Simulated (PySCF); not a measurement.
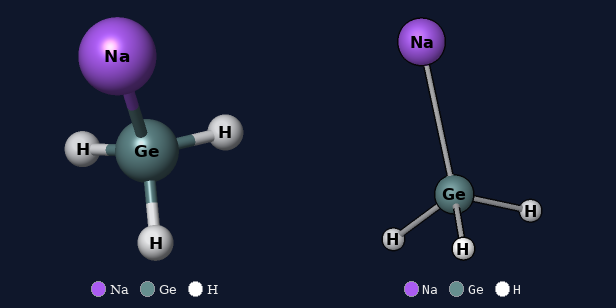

Two views of one molecule.

The geometry was computed by an optimisation with PBE0-D4/def2-TZVP. No frequency run is at hand to confirm it as a minimum.

**Count the atoms of each element.**

GeH₃Na, 5 atoms: 1 germanium, 3 hydrogen and 1 sodium.

**Which point group does it belong to?**

C3v.

**What is its SMILES?**

[Na][GeH3]

Time and hardware: the PBE0-D4/def2-TZVP relaxation behind this (5 atoms in its input) needed 29 s on 2 threads of Arm Neoverse V1. The host was shared with other jobs, which can slow a run.
